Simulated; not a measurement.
**BClFHO: molecular dynamics**

Purpose: to follow the molecule's vibrations and see whether its bonds hold. The start is relaxed first. Runs: 100 steps of 0.25 fs under a Langevin thermostat at 400 K; 100 steps of 0.5 fs under a Nosé-Hoover thermostat at 1500 K; 100 steps of 0.5 fs under a Nosé-Hoover thermostat at 300 K. SMILES of the start: OB(F)Cl.

Method: RKS r2SCAN-D4/def2-SVP.

## (1) The system as given

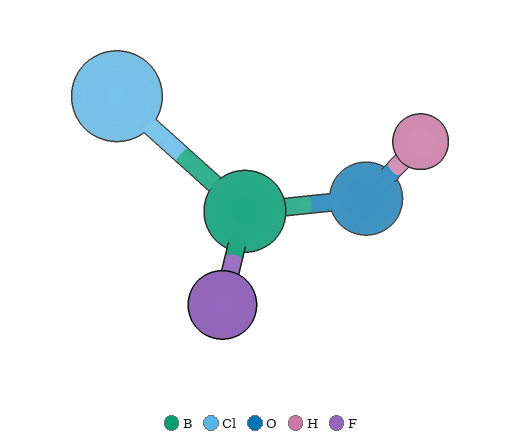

Start, viewed from a chosen angle; boron teal, chlorine blue, oxygen blue, hydrogen pink, fluorine purple.

Coordinates:

```xyz
5

B     0.0000    0.0000    0.0000
Cl    0.0000    0.0000    1.8600
O     1.2211    0.0000   -0.7050
H     1.5209   -0.9519   -0.8599
F    -1.1431    0.0000   -0.6600
```

## (2) Relaxing the start

File input.yaml:

```yaml
crystal:
  periodic: [false, false, false]
  atoms:
    - { symbol: B, position_ang: [0.0, 0.0, 0.0] }
    - { symbol: Cl, position_ang: [0.0, 0.0, 1.86] }
    - { symbol: O, position_ang: [1.2211, 0.0, -0.705] }
    - { symbol: H, position_ang: [1.5209, -0.9519, -0.8599] }
    - { symbol: F, position_ang: [-1.1431, 0.0, -0.66] }
basis:
  gaussian: { orbitals: def2-SVP }
hamiltonian:
  xc: r2scan
  dispersion: d4
relax:
  f_tol: 0.02
  max_steps: 40
```

Launch:

```
> dft run input.yaml --threads 1 --pin off --max-ram 2048MiB --backend cpu --events-out ev --progress --plain --runs-dir out
```

What it wrote (excerpt; [...] marks lines left out):

```text
Warning: RAYON_NUM_THREADS=1 ignored (pool sized by the plan → 1); use --threads N
[...]
Functional definition: r2SCAN
[...]
698 factors; their error is unknown
[...]
mean field -17971.35782714 eV, -660.4352187234 hartree, gradient 1.8e-5 eV, S^2 0.000000; 0 other end points of the search recorded, 0 dependent functions left out
[...]
reference -17971.35783395 eV, -660.4352189738 hartree; 20, 20 occupied and 45, 45 virtual orbitals, 698 factors
relax step   1: F+E_penalty+E_count = -17971.37610469 eV  Δ(F+E_penalty+E_count) = +0.000e0 eV  max|allowed force component| = 1.921e0 eV/Å  Δτ_max = 0.0000 Å  (26 SCF iters, accepted)
[...]
relax step   4: F+E_penalty+E_count = -17971.61265384 eV  Δ(F+E_penalty+E_count) = -1.142e-2 eV  max|allowed force component| = 3.593e-1 eV/Å  Δτ_max = 0.0158 Å  (28 SCF iters, accepted)
[...]
relax step   7: F+E_penalty+E_count = -17971.96932244 eV  Δ(F+E_penalty+E_count) = -2.916e-1 eV  max|allowed force component| = 4.604e-1 eV/Å  Δτ_max = 0.1997 Å  (34 SCF iters, accepted)
[...]
relax step  10: F+E_penalty+E_count = -17972.03152715 eV  Δ(F+E_penalty+E_count) = -6.609e-4 eV  max|allowed force component| = 2.964e-2 eV/Å  Δτ_max = 0.0149 Å  (30 SCF iters, accepted)
[...]
relax step  11: F+E_penalty+E_count = -17972.03144140 eV  Δ(F+E_penalty+E_count) = +8.575e-5 eV  max|allowed force component| = 8.180e-2 eV/Å  Δτ_max = 0.0023 Å  (31 SCF iters, rejected (line search))
[...]
relax step  12: F+E_penalty+E_count = -17972.03157094 eV  Δ(F+E_penalty+E_count) = -4.379e-5 eV  max|allowed force component| = 2.950e-3 eV/Å  Δτ_max = 0.0012 Å  (19 SCF iters, accepted)
698 factors; their error is unknown
[...]
mean field -17972.01323448 eV, -660.4593044991 hartree, gradient 7.1e-5 eV, S^2 0.000000; 1 other end points of the search recorded, 0 dependent functions left out
[...]
reference -17972.01324113 eV, -660.4593047434 hartree; 20, 20 occupied and 45, 45 virtual orbitals, 698 factors
Total energy: -17972.03157759 eV, -660.4599785959 hartree
Atom 0 at    -0.048359    -0.078316    -0.079934 Å, force     0.002461    -0.000466    -0.001579 eV/Å
Atom 1 at     0.140289    -0.137692     1.682458 Å, force    -0.001340     0.000345    -0.001164 eV/Å
Atom 2 at     0.953842    -0.382491    -0.920181 Å, force     0.000746    -0.000262     0.002355 eV/Å
Atom 3 at     1.769741    -0.631340    -0.468887 Å, force    -0.002950     0.000842    -0.001362 eV/Å
Atom 4 at    -1.216612     0.277939    -0.578357 Å, force     0.001083    -0.000459     0.001751 eV/Å
Dipole moment:     0.400699    -0.122045     0.052303 e Å
```

It took 48 s on 1 thread of Arm Neoverse V1, shared host; peak memory 0.15 GiB.

Step by step:

```csv
step,energy from step 1 (eV),largest force component (eV/Å)
1,0.0000,1.9212
2,-0.1537,1.2273
3,-0.2251,0.4677
4,-0.2365,0.3593
5,-0.2831,0.3505
6,-0.3016,2.4876
7,-0.5932,0.4604
8,-0.6487,0.3696
9,-0.6548,0.0539
10,-0.6554,0.0296
11x,-0.6553,0.0818
12,-0.6555,0.0029
```

Step 1 is the start. 1 step was tried and not accepted (11; marked x where the table lists them).

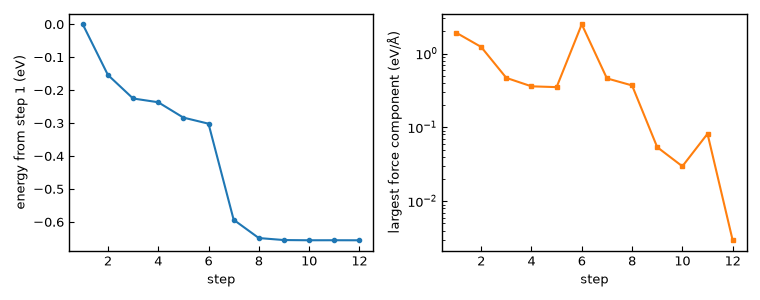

How energy and force went from step to step.

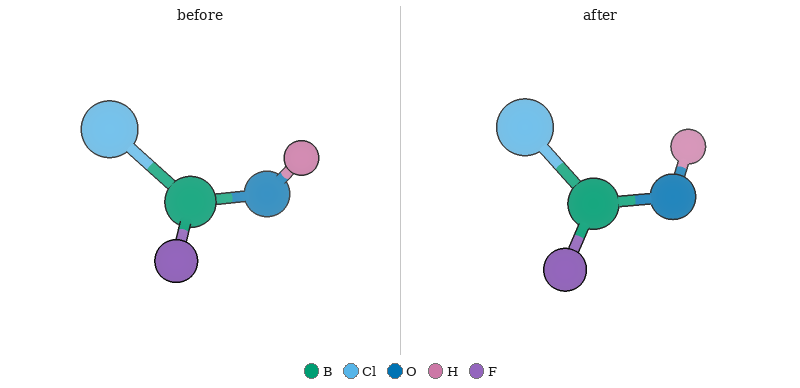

Before and after, at one scale.

After: Bond lengths: B1–Cl2 1.773 Å, B1–O3 1.343 Å, O3–H4 0.965 Å, B1–F5 1.319 Å. Angles: Cl2–B1–O3 122.3°, Cl2–B1–F5 118.6°, O3–B1–F5 119.1°, B1–O3–H4 113.4°.

## (3) Run 1

100 steps of 0.25 fs under a Langevin thermostat at 400 K, from the relaxed start.

File input.yaml:

```yaml
crystal:
  periodic: [false, false, false]
  atoms:
    - { symbol: B, position_ang: [-0.048359, -0.078316, -0.079934] }
    - { symbol: Cl, position_ang: [0.140289, -0.137692, 1.682458] }
    - { symbol: O, position_ang: [0.953842, -0.382491, -0.920181] }
    - { symbol: H, position_ang: [1.769741, -0.63134, -0.468887] }
    - { symbol: F, position_ang: [-1.216612, 0.277939, -0.578357] }
basis:
  gaussian: { orbitals: def2-SVP }
hamiltonian:
  xc: r2scan
  dispersion: d4
md:
  timestep: 0.25
  n_steps: 100
  ensemble: nvt_langevin
  temperature: 400.0
  initial_velocities: maxwell_boltzmann
  seed: 863217
  friction: 0.5
```

Launch:

```
> dft run input.yaml --threads 1 --pin off --max-ram 2048MiB --backend cpu --events-out ev --progress --plain --runs-dir out
```

What it wrote (excerpt; [...] marks lines left out):

```text
Warning: RAYON_NUM_THREADS=1 ignored (pool sized by the plan → 1); use --threads N
[...]
[... 1 set-up line as earlier in the session ...]
[...]
698 factors; their error is unknown
[...]
mean field -17972.01323750 eV, -660.4593046101 hartree, gradient 1.2e-5 eV, S^2 0.000000; 0 other end points of the search recorded, 0 dependent functions left out
[...]
reference -17972.01324419 eV, -660.4593048557 hartree; 20, 20 occupied and 45, 45 virtual orbitals, 698 factors
md step     0: t =     0.00 fs  T =   320.0 K  F+E_penalty+E_count = -17972.03157396 eV  E_kin = 0.206816 eV  (25 SCF iters)
[...]
md step    12: t =     3.00 fs  T =   190.3 K  F+E_penalty+E_count = -17972.01832117 eV  E_kin = 0.122982 eV  (32 SCF iters)
[...]
md step    24: t =     6.00 fs  T =   159.2 K  F+E_penalty+E_count = -17972.02032384 eV  E_kin = 0.102875 eV  (32 SCF iters)
[...]
md step    36: t =     9.00 fs  T =   609.1 K  F+E_penalty+E_count = -17972.01625116 eV  E_kin = 0.393645 eV  (30 SCF iters)
[...]
md step    48: t =    12.00 fs  T =   391.5 K  F+E_penalty+E_count = -17971.99181351 eV  E_kin = 0.253031 eV  (32 SCF iters)
md step    49: t =    12.25 fs  T =   406.4 K  F+E_penalty+E_count = -17971.99232947 eV  E_kin = 0.262642 eV  (31 SCF iters)
md step    50: t =    12.50 fs  T =   416.6 K  F+E_penalty+E_count = -17971.99322506 eV  E_kin = 0.269269 eV  (30 SCF iters)
```

## (4) More of the same log: dynamics from the start

The log, continued (excerpt; [...] marks lines left out):

```text
md step    51: t =    12.75 fs  T =   569.2 K  F+E_penalty+E_count = -17971.99429233 eV  E_kin = 0.367904 eV  (30 SCF iters)
[...]
md step    63: t =    15.75 fs  T =   508.0 K  F+E_penalty+E_count = -17971.98281560 eV  E_kin = 0.328320 eV  (31 SCF iters)
[...]
md step    75: t =    18.75 fs  T =   211.6 K  F+E_penalty+E_count = -17971.95504211 eV  E_kin = 0.136763 eV  (31 SCF iters)
[...]
md step    87: t =    21.75 fs  T =   367.7 K  F+E_penalty+E_count = -17972.00266690 eV  E_kin = 0.237629 eV  (30 SCF iters)
[...]
md step    99: t =    24.75 fs  T =   207.3 K  F+E_penalty+E_count = -17971.95679308 eV  E_kin = 0.133959 eV  (31 SCF iters)
[...]
md step   100: t =    25.00 fs  T =   194.2 K  F+E_penalty+E_count = -17971.95655840 eV  E_kin = 0.125528 eV  (27 SCF iters)
Total energy: -17971.95656503 eV, -660.4572219351 hartree
Atom 0 at    -0.006619    -0.021650    -0.088559 Å, force    -1.075992    -0.208459     0.953188 eV/Å
Atom 1 at     0.149976    -0.203216     1.711157 Å, force     0.184580     0.126067    -0.818924 eV/Å
Atom 2 at     0.967102    -0.291815    -0.953660 Å, force    -1.109159     0.521504    -0.756049 eV/Å
Atom 3 at     1.740105    -0.551626    -0.498572 Å, force     1.746005    -0.553088     0.704162 eV/Å
Atom 4 at    -1.212109     0.305384    -0.524512 Å, force     0.254567     0.113975    -0.082377 eV/Å
Dipole moment:     0.412926    -0.098427    -0.004103 e Å
```

It took 5.3 min on 1 thread of Arm Neoverse V1, shared host; peak memory 0.11 GiB.

## (5) The trajectory

The trajectory, every 8 steps (energies from step 0):

```csv
time (fs),T (K),potential energy change (meV/atom)
0.0,320,0.0
2.0,85,2.0
4.0,520,1.9
6.0,159,2.2
8.0,364,3.0
10.0,370,4.4
12.0,392,8.0
14.0,516,8.5
16.0,846,9.5
18.0,363,11.7
20.0,485,16.3
22.0,273,5.7
24.0,309,13.6
25.0,194,15.0
```

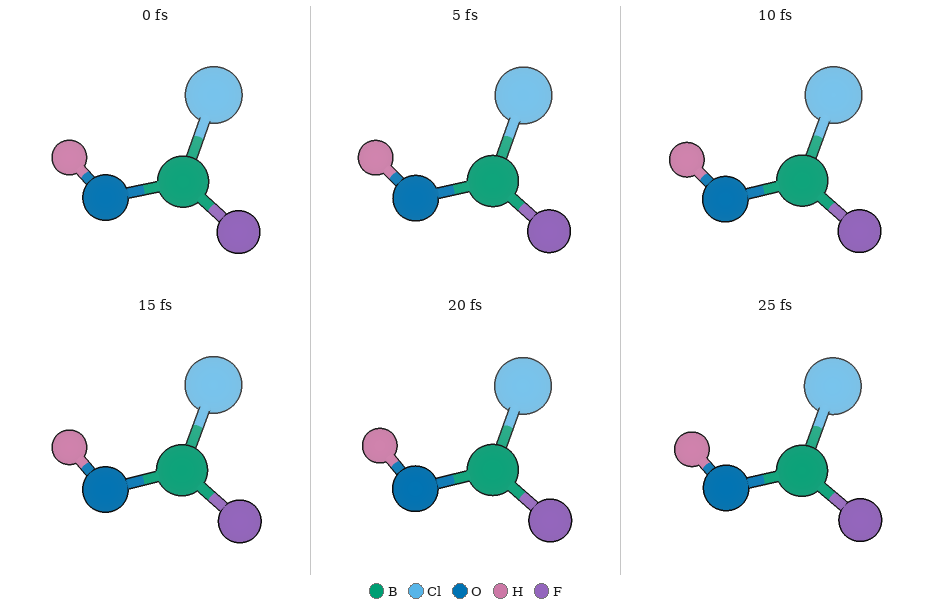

Six frames of the run, seen from a chosen angle. Sticks join atoms within a bonding distance in each frame.

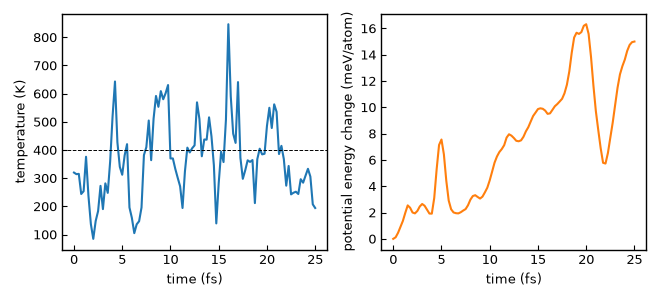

Traces against time; each panel has its own scale. The dashed line is the set temperature.

## (6) Frames from the trajectory

Extended XYZ, with forces in eV/Å:

```xyz
5
time_fs=3.0 T=190 dE=0.0133
B    -0.039   -0.071   -0.073   -0.497    0.012   -0.111
Cl    0.140   -0.136    1.681    0.031    0.030    0.203
O     0.951   -0.395   -0.910   -0.558    0.223   -0.631
H     1.774   -0.649   -0.509    0.591   -0.183    0.426
F    -1.220    0.287   -0.572    0.433   -0.082    0.114
5
time_fs=6.2 T=105 dE=0.0100
B    -0.036   -0.068   -0.060   -0.206   -0.063   -0.302
Cl    0.145   -0.138    1.687    0.099    0.020    0.329
O     0.947   -0.394   -0.915    0.257    0.063   -0.022
H     1.805   -0.600   -0.512   -0.347    0.025   -0.010
F    -1.213    0.295   -0.549    0.197   -0.045    0.005
5
time_fs=9.5 T=602 dE=0.0177
B    -0.026   -0.078   -0.055   -0.618    0.185   -0.510
Cl    0.147   -0.152    1.706    0.110   -0.021   -0.105
O     0.950   -0.375   -0.936    0.289   -0.028    0.456
H     1.805   -0.610   -0.530   -0.471    0.094   -0.137
F    -1.215    0.297   -0.548    0.690   -0.231    0.296
5
time_fs=12.5 T=417 dE=0.0383
B    -0.012   -0.073   -0.057   -1.244    0.286   -0.642
Cl    0.144   -0.168    1.710    0.172   -0.008   -0.302
O     0.959   -0.352   -0.950   -0.452    0.208    0.370
H     1.793   -0.561   -0.529    0.398   -0.153    0.116
F    -1.220    0.292   -0.546    1.126   -0.333    0.457
5
time_fs=15.5 T=357 dE=0.0494
B    -0.007   -0.045   -0.072   -1.139   -0.043   -0.351
Cl    0.151   -0.175    1.712    0.172    0.081   -0.668
O     0.959   -0.331   -0.972    0.253    0.116    0.994
H     1.786   -0.538   -0.500   -0.162   -0.010   -0.364
F    -1.218    0.291   -0.550    0.876   -0.144    0.389
5
time_fs=18.8 T=212 dE=0.0765
B    -0.024   -0.028   -0.061    0.098   -0.363   -0.785
Cl    0.148   -0.186    1.711    0.166    0.077   -0.482
O     0.965   -0.303   -0.975    0.553   -0.004    2.109
H     1.792   -0.527   -0.461   -1.064    0.257   -0.966
F    -1.216    0.308   -0.531    0.247    0.034    0.125
5
time_fs=22.0 T=273 dE=0.0286
B    -0.010   -0.033   -0.073   -1.140   -0.068    0.359
Cl    0.143   -0.198    1.707    0.219    0.065   -0.500
O     0.961   -0.287   -0.955    0.432   -0.030    0.274
H     1.780   -0.549   -0.509   -0.026    0.032   -0.187
F    -1.221    0.294   -0.522    0.515    0.001    0.054
5
time_fs=25.0 T=194 dE=0.0750
B    -0.007   -0.022   -0.089   -1.076   -0.208    0.953
Cl    0.150   -0.203    1.711    0.185    0.126   -0.819
O     0.967   -0.292   -0.954   -1.109    0.521   -0.756
H     1.740   -0.552   -0.499    1.746   -0.553    0.704
F    -1.212    0.305   -0.524    0.255    0.114   -0.082
```

On run 1: Against a set 400 K the second half averages 389 K with a spread of 127 K. A friction of 0.5 per fs wipes out velocities within 2 fs: the temperature is held, but the motion is overdamped and says nothing of rates. The bonds all hold.

## (7) Run 2

100 steps of 0.5 fs under a Nosé-Hoover thermostat at 1500 K, starting from the last frame of an earlier run, with new velocities. H is given a mass of 10 u.

File input.yaml:

```yaml
crystal:
  periodic: [false, false, false]
  atoms:
    - { symbol: B, position_ang: [-0.006619, -0.02165, -0.088559] }
    - { symbol: Cl, position_ang: [0.149976, -0.203216, 1.711157] }
    - { symbol: O, position_ang: [0.967102, -0.291815, -0.95366] }
    - { symbol: H, position_ang: [1.740105, -0.551626, -0.498572] }
    - { symbol: F, position_ang: [-1.212109, 0.305384, -0.524512] }
basis:
  gaussian: { orbitals: def2-SVP }
hamiltonian:
  xc: r2scan
  dispersion: d4
md:
  timestep: 0.5
  n_steps: 100
  ensemble: nvt_nose_hoover
  temperature: 1500.0
  initial_velocities: maxwell_boltzmann
  seed: 407895
  nose_hoover: { tau: 20.0, chain_length: 3 }
  masses: [{ species: H, mass: 10.0 }]
```

Launch:

```
> dft run input.yaml --threads 1 --pin off --max-ram 2048MiB --backend cpu --events-out ev --progress --plain --runs-dir out
```

What it wrote (excerpt; [...] marks lines left out):

```text
Warning: RAYON_NUM_THREADS=1 ignored (pool sized by the plan → 1); use --threads N
[...]
[... 1 set-up line as earlier in the session ...]
[...]
698 factors; their error is unknown
[...]
mean field -17971.93822879 eV, -660.4565480906 hartree, gradient 1.9e-5 eV, S^2 0.000000; 0 other end points of the search recorded, 0 dependent functions left out
[...]
reference -17971.93823538 eV, -660.4565483331 hartree; 20, 20 occupied and 45, 45 virtual orbitals, 698 factors
md step     0: t =     0.00 fs  T =  1500.0 K  F+E_penalty+E_count = -17971.95655008 eV  E_kin = 0.581670 eV  conserved = -17971.37488009 eV  (25 SCF iters)
[...]
md step    12: t =     6.00 fs  T =  1321.4 K  F+E_penalty+E_count = -17971.88902676 eV  E_kin = 0.512412 eV  conserved = -17971.37480165 eV  (30 SCF iters)
[...]
md step    24: t =    12.00 fs  T =   823.5 K  F+E_penalty+E_count = -17971.68823079 eV  E_kin = 0.319340 eV  conserved = -17971.37473743 eV  (30 SCF iters)
[...]
md step    36: t =    18.00 fs  T =   506.3 K  F+E_penalty+E_count = -17971.53605706 eV  E_kin = 0.196335 eV  conserved = -17971.37466192 eV  (29 SCF iters)
[...]
md step    48: t =    24.00 fs  T =   619.9 K  F+E_penalty+E_count = -17971.52486704 eV  E_kin = 0.240384 eV  conserved = -17971.37481852 eV  (30 SCF iters)
md step    49: t =    24.50 fs  T =   649.1 K  F+E_penalty+E_count = -17971.52797658 eV  E_kin = 0.251690 eV  conserved = -17971.37482821 eV  (29 SCF iters)
```

## (8) More of the same log: dynamics from the last frame of an earlier run

Output, continued (excerpt; [...] marks lines left out):

```text
md step    50: t =    25.00 fs  T =   674.7 K  F+E_penalty+E_count = -17971.52898902 eV  E_kin = 0.261618 eV  conserved = -17971.37482448 eV  (30 SCF iters)
[...]
md step    62: t =    31.00 fs  T =   849.1 K  F+E_penalty+E_count = -17971.45230256 eV  E_kin = 0.329278 eV  conserved = -17971.37442180 eV  (30 SCF iters)
[...]
md step    74: t =    37.00 fs  T =  1578.2 K  F+E_penalty+E_count = -17971.53587080 eV  E_kin = 0.611982 eV  conserved = -17971.37461993 eV  (30 SCF iters)
[...]
md step    86: t =    43.00 fs  T =  1704.6 K  F+E_penalty+E_count = -17971.43151634 eV  E_kin = 0.660994 eV  conserved = -17971.37422245 eV  (30 SCF iters)
[...]
md step    98: t =    49.00 fs  T =  2126.8 K  F+E_penalty+E_count = -17971.52604896 eV  E_kin = 0.824744 eV  conserved = -17971.37447473 eV  (30 SCF iters)
[...]
md step    99: t =    49.50 fs  T =  2179.6 K  F+E_penalty+E_count = -17971.54306471 eV  E_kin = 0.845208 eV  conserved = -17971.37454924 eV  (30 SCF iters)
[...]
md step   100: t =    50.00 fs  T =  2224.1 K  F+E_penalty+E_count = -17971.55735398 eV  E_kin = 0.862447 eV  conserved = -17971.37462632 eV  (27 SCF iters)
Total energy: -17971.55736052 eV, -660.4425514400 hartree
Atom 0 at    -0.000764    -0.083156    -0.167071 Å, force    -2.231381     0.309539     0.862733 eV/Å
Atom 1 at     0.166299    -0.194002     1.669014 Å, force     0.388751     0.022335    -1.084702 eV/Å
Atom 2 at     1.004490    -0.461167    -1.001609 Å, force    -0.780225     0.988457     1.629238 eV/Å
Atom 3 at     1.673455    -0.382557    -0.287977 Å, force     0.854655    -0.626716    -0.850820 eV/Å
Atom 4 at    -1.242301     0.376812    -0.471673 Å, force     1.768200    -0.693615    -0.556449 eV/Å
Dipole moment:     0.354378    -0.020253    -0.000650 e Å
```

Wall time 5.4 min (1 thread of Arm Neoverse V1, shared host); peak memory 0.11 GiB.

## (9) Frames and traces

The trajectory, every 6 steps (energies from step 0):

```csv
time (fs),T (K),potential energy change (meV/atom),conserved energy change (meV/atom)
0.0,1500,0.0,0.00
3.0,1579,-6.3,-0.03
6.0,1321,13.5,0.02
9.0,1007,38.2,0.04
12.0,824,53.7,0.03
15.0,695,66.0,0.01
18.0,506,84.1,0.04
21.0,448,92.7,0.06
24.0,620,86.3,0.01
27.0,738,89.0,0.03
30.0,798,99.3,0.08
33.0,1036,98.4,0.09
36.0,1453,86.8,0.06
39.0,1733,84.9,0.06
42.0,1726,99.8,0.11
45.0,1731,108.7,0.15
48.0,2009,93.6,0.11
50.0,2224,79.8,0.05
```

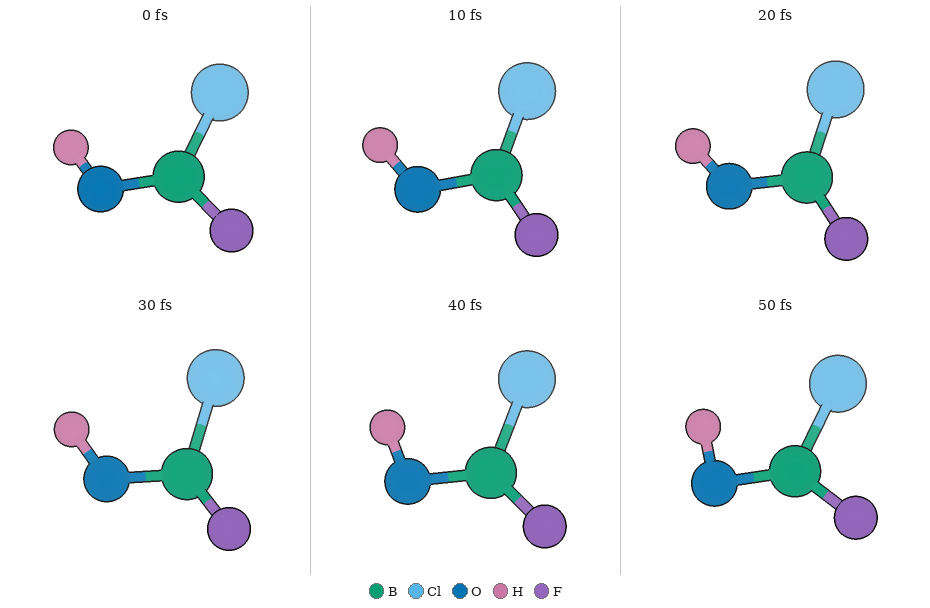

The system at six times, viewed from a chosen angle. Sticks join atoms within a bonding distance in each frame.

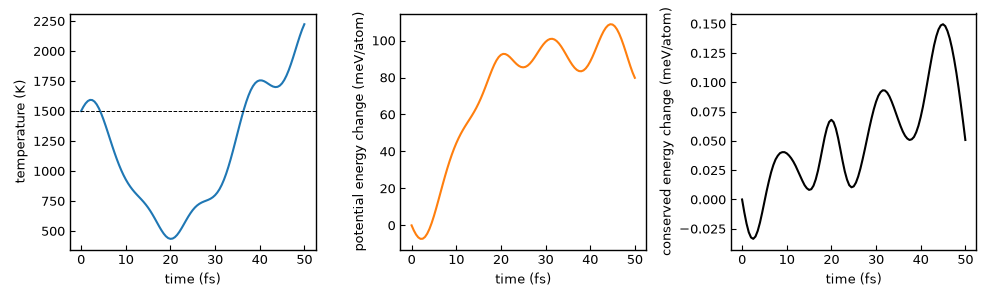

Time series of the run, each on its own scale. The dashed line is the set temperature.

(Part 1 of 2 ends here.)
